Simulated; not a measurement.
Run report: AlHF, molecular dynamics (part 1 of 4)

System: AlHF, multiplicity 2.
Method: UKS PBE0-D4/def2-SVP.

It belongs to a series of runs on one base structure; here: dynamics from the start. Figures and captions count atoms from 1; the log counts them from 0 in places.

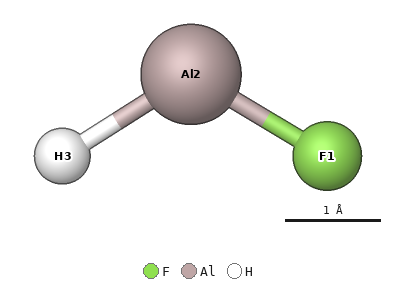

**Figure 1.** The input geometry (ball-and-stick view, seen on its broad side; atoms are numbered from 1 in the order of the input). Sticks mark near contacts. Bond lengths as drawn: Al–F 1.67 Å and Al–H 1.61 Å.

### Input file
```yaml
crystal:
  periodic: [false, false, false]
  atoms:
    - { symbol: F, position_ang: [0.915579, 0.908448, 0.591865] }
    - { symbol: Al, position_ang: [-0.431326, 0.312838, -0.199436] }
    - { symbol: H, position_ang: [-0.495153, -1.286185, -0.405629] }
magnetization:
  spin_polarized: true
  initial_magnetization: 1
basis:
  gaussian: { orbitals: def2-SVP }
hamiltonian:
  xc: pbe0
  dispersion: d4
md:
  timestep: 1.0
  n_steps: 400
  ensemble: nvt_nose_hoover
  temperature: 3000.0
  initial_velocities: maxwell_boltzmann
  seed: 882887
```

Machine: 1 thread of Arm Neoverse V2, 24 GiB of memory available, shared host.

Launched with:
```bash
dft run input.yaml --threads 1 --pin off --max-ram 2048MiB --backend cpu --events-out ev --progress --plain --runs-dir out
```

### The program's output
```
Engine: dft, aarch64-unknown-linux-gnu
Functional definition: PBE0
  parameter a = 0.25
  parameter kappa = 0.804
  parameter beta = 0.06672455060314922
  exchange = (1 - a)*pbe_x(kappa = kappa, mu = beta*pi^2/3) + a*exact_x
  correlation = pbe_c(beta = beta)
359 factors; integrals over basis functions are off by at most 2.8e-4 eV
mean field evaluation 1: about -9318.1603 eV, gradient 2.5e1 eV
mean field evaluation 2: about -9312.4171 eV, gradient 4.9e1 eV
mean field evaluation 4: about -9320.3519 eV, gradient 5.3e-1 eV
mean field evaluation 8: about -9320.3616 eV, gradient 5.5e-3 eV
mean field -9320.36158573 eV, -342.5169707077 hartree, gradient 7.3e-5 eV, S^2 0.753016; 0 other end points of the search recorded, 0 dependent functions left out
the calculation of the forces begins
reference -9320.36161179 eV, -342.5169716651 hartree; 12, 11 occupied and 25, 26 virtual orbitals, 359 factors
md step     0: t =     0.00 fs  T =  3000.0 K  F+E_penalty+E_count = -9320.38320907 eV  E_kin = 0.387780 eV  conserved = -9319.99542907 eV  (25 SCF iters)
these checks for a lower state are left out or cut short: starts, cluster_reference, orbital_swaps, neighbouring_geometries, increment
359 factors; integrals over basis functions are off by at most 2.8e-4 eV
mean field evaluation 16: about -9320.3161 eV, gradient 1.2e0 eV
mean field -9320.33133080 eV, -342.5158588595 hartree, gradient 7.0e-6 eV, S^2 0.753935; 0 other end points of the search recorded, 0 dependent functions left out
the calculation of the forces begins
reference -9320.33135681 eV, -342.5158598151 hartree; 12, 11 occupied and 25, 26 virtual orbitals, 359 factors
md step     1: t =     1.00 fs  T =  2782.0 K  F+E_penalty+E_count = -9320.35311354 eV  E_kin = 0.359602 eV  conserved = -9319.99351262 eV  (29 SCF iters, 5 dispersion substeps)
[... from here on the SCF iterations and repeated set-up lines of each step are left out, up to the last step ...]
md step     2: t =     2.00 fs  T =  2244.2 K  F+E_penalty+E_count = -9320.28170134 eV  E_kin = 0.290079 eV  conserved = -9319.99162891 eV  (30 SCF iters, 5 dispersion substeps)
md step     3: t =     3.00 fs  T =  1591.6 K  F+E_penalty+E_count = -9320.19599068 eV  E_kin = 0.205731 eV  conserved = -9319.99028337 eV  (31 SCF iters, 5 dispersion substeps)
md step     4: t =     4.00 fs  T =   982.0 K  F+E_penalty+E_count = -9320.11632179 eV  E_kin = 0.126934 eV  conserved = -9319.98943744 eV  (31 SCF iters, 5 dispersion substeps)
md step     5: t =     5.00 fs  T =   517.6 K  F+E_penalty+E_count = -9320.05574824 eV  E_kin = 0.066901 eV  conserved = -9319.98892474 eV  (31 SCF iters, 5 dispersion substeps)
md step     6: t =     6.00 fs  T =   261.0 K  F+E_penalty+E_count = -9320.02228184 eV  E_kin = 0.033742 eV  conserved = -9319.98863931 eV  (31 SCF iters, 5 dispersion substeps)
md step     7: t =     7.00 fs  T =   247.4 K  F+E_penalty+E_count = -9320.02044126 eV  E_kin = 0.031983 eV  conserved = -9319.98857851 eV  (26 SCF iters, 5 dispersion substeps)
md step     8: t =     8.00 fs  T =   484.1 K  F+E_penalty+E_count = -9320.05125020 eV  E_kin = 0.062571 eV  conserved = -9319.98883940 eV  (32 SCF iters, 5 dispersion substeps)
md step     9: t =     9.00 fs  T =   939.6 K  F+E_penalty+E_count = -9320.11080236 eV  E_kin = 0.121450 eV  conserved = -9319.98960450 eV  (31 SCF iters, 5 dispersion substeps)
md step    10: t =    10.00 fs  T =  1523.2 K  F+E_penalty+E_count = -9320.18753057 eV  E_kin = 0.196888 eV  conserved = -9319.99107571 eV  (31 SCF iters, 5 dispersion substeps)
md step    11: t =    11.00 fs  T =  2065.5 K  F+E_penalty+E_count = -9320.25951487 eV  E_kin = 0.266990 eV  conserved = -9319.99324356 eV  (29 SCF iters, 5 dispersion substeps)
md step    12: t =    12.00 fs  T =  2334.4 K  F+E_penalty+E_count = -9320.29605980 eV  E_kin = 0.301740 eV  conserved = -9319.99540648 eV  (29 SCF iters, 5 dispersion substeps)
md step    13: t =    13.00 fs  T =  2135.1 K  F+E_penalty+E_count = -9320.27022255 eV  E_kin = 0.275981 eV  conserved = -9319.99571605 eV  (29 SCF iters, 5 dispersion substeps)
md step    14: t =    14.00 fs  T =  1513.7 K  F+E_penalty+E_count = -9320.18617121 eV  E_kin = 0.195660 eV  conserved = -9319.99231696 eV  (29 SCF iters, 5 dispersion substeps)
md step    15: t =    15.00 fs  T =   900.5 K  F+E_penalty+E_count = -9320.10141621 eV  E_kin = 0.116403 eV  conserved = -9319.98705340 eV  (29 SCF iters, 5 dispersion substeps)
md step    16: t =    16.00 fs  T =   856.7 K  F+E_penalty+E_count = -9320.09438897 eV  E_kin = 0.110736 eV  conserved = -9319.98587938 eV  (26 SCF iters, 5 dispersion substeps)
md step    17: t =    17.00 fs  T =  1500.2 K  F+E_penalty+E_count = -9320.18181532 eV  E_kin = 0.193912 eV  conserved = -9319.99040380 eV  (28 SCF iters, 5 dispersion substeps)
md step    18: t =    18.00 fs  T =  2361.1 K  F+E_penalty+E_count = -9320.29733996 eV  E_kin = 0.305192 eV  conserved = -9319.99511992 eV  (29 SCF iters, 5 dispersion substeps)
md step    19: t =    19.00 fs  T =  2887.0 K  F+E_penalty+E_count = -9320.36571713 eV  E_kin = 0.373170 eV  conserved = -9319.99617526 eV  (29 SCF iters, 5 dispersion substeps)
md step    20: t =    20.00 fs  T =  2872.9 K  F+E_penalty+E_count = -9320.36151264 eV  E_kin = 0.371351 eV  conserved = -9319.99451644 eV  (29 SCF iters, 5 dispersion substeps)
md step    21: t =    21.00 fs  T =  2433.9 K  F+E_penalty+E_count = -9320.30184696 eV  E_kin = 0.314604 eV  conserved = -9319.99227286 eV  (31 SCF iters, 5 dispersion substeps)
md step    22: t =    22.00 fs  T =  1794.3 K  F+E_penalty+E_count = -9320.21688261 eV  E_kin = 0.231933 eV  conserved = -9319.99052747 eV  (31 SCF iters, 5 dispersion substeps)
md step    23: t =    23.00 fs  T =  1148.7 K  F+E_penalty+E_count = -9320.13196482 eV  E_kin = 0.148482 eV  conserved = -9319.98945910 eV  (31 SCF iters, 5 dispersion substeps)
md step    24: t =    24.00 fs  T =   622.1 K  F+E_penalty+E_count = -9320.06307573 eV  E_kin = 0.080411 eV  conserved = -9319.98889375 eV  (32 SCF iters, 5 dispersion substeps)
md step    25: t =    25.00 fs  T =   282.3 K  F+E_penalty+E_count = -9320.01875338 eV  E_kin = 0.036488 eV  conserved = -9319.98863328 eV  (27 SCF iters, 5 dispersion substeps)
md step    26: t =    26.00 fs  T =   161.6 K  F+E_penalty+E_count = -9320.00301535 eV  E_kin = 0.020892 eV  conserved = -9319.98856447 eV  (26 SCF iters, 5 dispersion substeps)
md step    27: t =    27.00 fs  T =   269.4 K  F+E_penalty+E_count = -9320.01697695 eV  E_kin = 0.034821 eV  conserved = -9319.98867444 eV  (26 SCF iters, 5 dispersion substeps)
md step    28: t =    28.00 fs  T =   592.9 K  F+E_penalty+E_count = -9320.05901155 eV  E_kin = 0.076644 eV  conserved = -9319.98905116 eV  (27 SCF iters, 5 dispersion substeps)
md step    29: t =    29.00 fs  T =  1088.0 K  F+E_penalty+E_count = -9320.12349232 eV  E_kin = 0.140636 eV  conserved = -9319.98987995 eV  (31 SCF iters, 5 dispersion substeps)
md step    30: t =    30.00 fs  T =  1657.5 K  F+E_penalty+E_count = -9320.19801115 eV  E_kin = 0.214243 eV  conserved = -9319.99137090 eV  (31 SCF iters, 5 dispersion substeps)
md step    31: t =    31.00 fs  T =  2131.6 K  F+E_penalty+E_count = -9320.26059880 eV  E_kin = 0.275528 eV  conserved = -9319.99349636 eV  (30 SCF iters, 5 dispersion substeps)
md step    32: t =    32.00 fs  T =  2287.3 K  F+E_penalty+E_count = -9320.28171239 eV  E_kin = 0.295653 eV  conserved = -9319.99546460 eV  (29 SCF iters, 5 dispersion substeps)
md step    33: t =    33.00 fs  T =  1958.6 K  F+E_penalty+E_count = -9320.23810819 eV  E_kin = 0.253173 eV  conserved = -9319.99529828 eV  (30 SCF iters, 5 dispersion substeps)
md step    34: t =    34.00 fs  T =  1248.7 K  F+E_penalty+E_count = -9320.14160721 eV  E_kin = 0.161409 eV  conserved = -9319.99130135 eV  (26 SCF iters, 5 dispersion substeps)
md step    35: t =    35.00 fs  T =   648.8 K  F+E_penalty+E_count = -9320.05831045 eV  E_kin = 0.083862 eV  conserved = -9319.98600417 eV  (29 SCF iters, 5 dispersion substeps)
md step    36: t =    36.00 fs  T =   719.6 K  F+E_penalty+E_count = -9320.06673976 eV  E_kin = 0.093019 eV  conserved = -9319.98561888 eV  (28 SCF iters, 5 dispersion substeps)
md step    37: t =    37.00 fs  T =  1502.3 K  F+E_penalty+E_count = -9320.17249004 eV  E_kin = 0.194189 eV  conserved = -9319.99077916 eV  (28 SCF iters, 5 dispersion substeps)
md step    38: t =    38.00 fs  T =  2458.1 K  F+E_penalty+E_count = -9320.29959986 eV  E_kin = 0.317731 eV  conserved = -9319.99540908 eV  (29 SCF iters, 5 dispersion substeps)
md step    39: t =    39.00 fs  T =  3030.9 K  F+E_penalty+E_count = -9320.37290669 eV  E_kin = 0.391779 eV  conserved = -9319.99615652 eV  (29 SCF iters, 5 dispersion substeps)
md step    40: t =    40.00 fs  T =  3042.5 K  F+E_penalty+E_count = -9320.37097245 eV  E_kin = 0.393278 eV  conserved = -9319.99437922 eV  (30 SCF iters, 5 dispersion substeps)
md step    41: t =    41.00 fs  T =  2622.0 K  F+E_penalty+E_count = -9320.31287585 eV  E_kin = 0.338923 eV  conserved = -9319.99218723 eV  (31 SCF iters, 5 dispersion substeps)
md step    42: t =    42.00 fs  T =  1991.3 K  F+E_penalty+E_count = -9320.22841053 eV  E_kin = 0.257396 eV  conserved = -9319.99052437 eV  (31 SCF iters, 5 dispersion substeps)
md step    43: t =    43.00 fs  T =  1338.2 K  F+E_penalty+E_count = -9320.14200842 eV  E_kin = 0.172976 eV  conserved = -9319.98948149 eV  (31 SCF iters, 5 dispersion substeps)
md step    44: t =    44.00 fs  T =   786.8 K  F+E_penalty+E_count = -9320.06950202 eV  E_kin = 0.101704 eV  conserved = -9319.98886267 eV  (31 SCF iters, 5 dispersion substeps)
md step    45: t =    45.00 fs  T =   413.0 K  F+E_penalty+E_count = -9320.02045570 eV  E_kin = 0.053389 eV  conserved = -9319.98849180 eV  (31 SCF iters, 5 dispersion substeps)
md step    46: t =    46.00 fs  T =   263.7 K  F+E_penalty+E_count = -9320.00075155 eV  E_kin = 0.034086 eV  conserved = -9319.98830247 eV  (25 SCF iters, 5 dispersion substeps)
md step    47: t =    47.00 fs  T =   363.5 K  F+E_penalty+E_count = -9320.01347887 eV  E_kin = 0.046981 eV  conserved = -9319.98834000 eV  (27 SCF iters, 5 dispersion substeps)
md step    48: t =    48.00 fs  T =   709.3 K  F+E_penalty+E_count = -9320.05823441 eV  E_kin = 0.091687 eV  conserved = -9319.98875457 eV  (32 SCF iters, 5 dispersion substeps)
md step    49: t =    49.00 fs  T =  1253.4 K  F+E_penalty+E_count = -9320.12890346 eV  E_kin = 0.162017 eV  conserved = -9319.98978366 eV  (31 SCF iters, 5 dispersion substeps)
md step    50: t =    50.00 fs  T =  1875.7 K  F+E_penalty+E_count = -9320.21006725 eV  E_kin = 0.242455 eV  conserved = -9319.99163759 eV  (30 SCF iters, 5 dispersion substeps)
md step    51: t =    51.00 fs  T =  2366.9 K  F+E_penalty+E_count = -9320.27449873 eV  E_kin = 0.305940 eV  conserved = -9319.99414170 eV  (29 SCF iters, 5 dispersion substeps)
md step    52: t =    52.00 fs  T =  2468.8 K  F+E_penalty+E_count = -9320.28782541 eV  E_kin = 0.319115 eV  conserved = -9319.99609126 eV  (26 SCF iters, 5 dispersion substeps)
md step    53: t =    53.00 fs  T =  2031.9 K  F+E_penalty+E_count = -9320.22858189 eV  E_kin = 0.262645 eV  conserved = -9319.99501200 eV  (29 SCF iters, 5 dispersion substeps)
md step    54: t =    54.00 fs  T =  1264.6 K  F+E_penalty+E_count = -9320.12285376 eV  E_kin = 0.163465 eV  conserved = -9319.98972401 eV  (29 SCF iters, 5 dispersion substeps)
md step    55: t =    55.00 fs  T =   777.4 K  F+E_penalty+E_count = -9320.05409924 eV  E_kin = 0.100480 eV  conserved = -9319.98475415 eV  (29 SCF iters, 5 dispersion substeps)
md step    56: t =    56.00 fs  T =  1082.6 K  F+E_penalty+E_count = -9320.09455283 eV  E_kin = 0.139935 eV  conserved = -9319.98650443 eV  (28 SCF iters, 5 dispersion substeps)
md step    57: t =    57.00 fs  T =  2008.4 K  F+E_penalty+E_count = -9320.21912522 eV  E_kin = 0.259603 eV  conserved = -9319.99268903 eV  (29 SCF iters, 5 dispersion substeps)
md step    58: t =    58.00 fs  T =  2891.4 K  F+E_penalty+E_count = -9320.33486389 eV  E_kin = 0.373748 eV  conserved = -9319.99634299 eV  (29 SCF iters, 5 dispersion substeps)
md step    59: t =    59.00 fs  T =  3246.1 K  F+E_penalty+E_count = -9320.37753543 eV  E_kin = 0.419588 eV  conserved = -9319.99577487 eV  (29 SCF iters, 5 dispersion substeps)
md step    60: t =    60.00 fs  T =  3025.6 K  F+E_penalty+E_count = -9320.34391626 eV  E_kin = 0.391086 eV  conserved = -9319.99332660 eV  (30 SCF iters, 5 dispersion substeps)
md step    61: t =    61.00 fs  T =  2439.4 K  F+E_penalty+E_count = -9320.26348358 eV  E_kin = 0.315318 eV  conserved = -9319.99100152 eV  (31 SCF iters, 5 dispersion substeps)
md step    62: t =    62.00 fs  T =  1730.3 K  F+E_penalty+E_count = -9320.16846276 eV  E_kin = 0.223658 eV  conserved = -9319.98944587 eV  (31 SCF iters, 5 dispersion substeps)
md step    63: t =    63.00 fs  T =  1074.7 K  F+E_penalty+E_count = -9320.08161364 eV  E_kin = 0.138911 eV  conserved = -9319.98858089 eV  (31 SCF iters, 5 dispersion substeps)
md step    64: t =    64.00 fs  T =   574.4 K  F+E_penalty+E_count = -9320.01577476 eV  E_kin = 0.074244 eV  conserved = -9319.98815365 eV  (32 SCF iters, 5 dispersion substeps)
md step    65: t =    65.00 fs  T =   282.1 K  F+E_penalty+E_count = -9319.97740728 eV  E_kin = 0.036458 eV  conserved = -9319.98797021 eV  (27 SCF iters, 5 dispersion substeps)
md step    66: t =    66.00 fs  T =   222.6 K  F+E_penalty+E_count = -9319.96945397 eV  E_kin = 0.028769 eV  conserved = -9319.98794832 eV  (26 SCF iters, 5 dispersion substeps)
md step    67: t =    67.00 fs  T =   401.0 K  F+E_penalty+E_count = -9319.99236800 eV  E_kin = 0.051835 eV  conserved = -9319.98810613 eV  (27 SCF iters, 5 dispersion substeps)
md step    68: t =    68.00 fs  T =   800.6 K  F+E_penalty+E_count = -9320.04387359 eV  E_kin = 0.103490 eV  conserved = -9319.98856984 eV  (31 SCF iters, 5 dispersion substeps)
md step    69: t =    69.00 fs  T =  1368.8 K  F+E_penalty+E_count = -9320.11718440 eV  E_kin = 0.176930 eV  conserved = -9319.98957627 eV  (31 SCF iters, 5 dispersion substeps)
md step    70: t =    70.00 fs  T =  1989.0 K  F+E_penalty+E_count = -9320.19735736 eV  E_kin = 0.257098 eV  conserved = -9319.99137296 eV  (28 SCF iters, 5 dispersion substeps)
md step    71: t =    71.00 fs  T =  2458.3 K  F+E_penalty+E_count = -9320.25809083 eV  E_kin = 0.317754 eV  conserved = -9319.99385942 eV  (30 SCF iters, 5 dispersion substeps)
md step    72: t =    72.00 fs  T =  2519.7 K  F+E_penalty+E_count = -9320.26532832 eV  E_kin = 0.325692 eV  conserved = -9319.99588780 eV  (29 SCF iters, 5 dispersion substeps)
md step    73: t =    73.00 fs  T =  2016.6 K  F+E_penalty+E_count = -9320.19676483 eV  E_kin = 0.260667 eV  conserved = -9319.99486307 eV  (29 SCF iters, 5 dispersion substeps)
md step    74: t =    74.00 fs  T =  1159.1 K  F+E_penalty+E_count = -9320.07853761 eV  E_kin = 0.149822 eV  conserved = -9319.98926795 eV  (29 SCF iters, 5 dispersion substeps)
md step    75: t =    75.00 fs  T =   598.6 K  F+E_penalty+E_count = -9319.99950676 eV  E_kin = 0.077375 eV  conserved = -9319.98369325 eV  (29 SCF iters, 5 dispersion substeps)
md step    76: t =    76.00 fs  T =   912.8 K  F+E_penalty+E_count = -9320.04089159 eV  E_kin = 0.117986 eV  conserved = -9319.98535756 eV  (28 SCF iters, 5 dispersion substeps)
md step    77: t =    77.00 fs  T =  1944.0 K  F+E_penalty+E_count = -9320.17922427 eV  E_kin = 0.251283 eV  conserved = -9319.99211410 eV  (29 SCF iters, 5 dispersion substeps)
md step    78: t =    78.00 fs  T =  2974.6 K  F+E_penalty+E_count = -9320.31355677 eV  E_kin = 0.384491 eV  conserved = -9319.99624549 eV  (29 SCF iters, 5 dispersion substeps)
md step    79: t =    79.00 fs  T =  3459.2 K  F+E_penalty+E_count = -9320.37177619 eV  E_kin = 0.447136 eV  conserved = -9319.99578491 eV  (30 SCF iters, 5 dispersion substeps)
md step    80: t =    80.00 fs  T =  3325.4 K  F+E_penalty+E_count = -9320.34778073 eV  E_kin = 0.429846 eV  conserved = -9319.99328274 eV  (30 SCF iters, 5 dispersion substeps)
md step    81: t =    81.00 fs  T =  2779.9 K  F+E_penalty+E_count = -9320.27107774 eV  E_kin = 0.359329 eV  conserved = -9319.99090174 eV  (30 SCF iters, 5 dispersion substeps)
md step    82: t =    82.00 fs  T =  2069.1 K  F+E_penalty+E_count = -9320.17454539 eV  E_kin = 0.267448 eV  conserved = -9319.98930043 eV  (31 SCF iters, 5 dispersion substeps)
md step    83: t =    83.00 fs  T =  1375.1 K  F+E_penalty+E_count = -9320.08170680 eV  E_kin = 0.177745 eV  conserved = -9319.98836159 eV  (31 SCF iters, 5 dispersion substeps)
md step    84: t =    84.00 fs  T =   809.7 K  F+E_penalty+E_count = -9320.00664683 eV  E_kin = 0.104659 eV  conserved = -9319.98780814 eV  (31 SCF iters, 5 dispersion substeps)
md step    85: t =    85.00 fs  T =   441.9 K  F+E_penalty+E_count = -9319.95792213 eV  E_kin = 0.057118 eV  conserved = -9319.98745590 eV  (31 SCF iters, 5 dispersion substeps)
```

Time and hardware: the PBE0-D4/def2-SVP dynamics run behind this (3 atoms in its input) took 5.2 min on one thread of Arm Neoverse V2. The machine was shared with other jobs. The program was a development build.
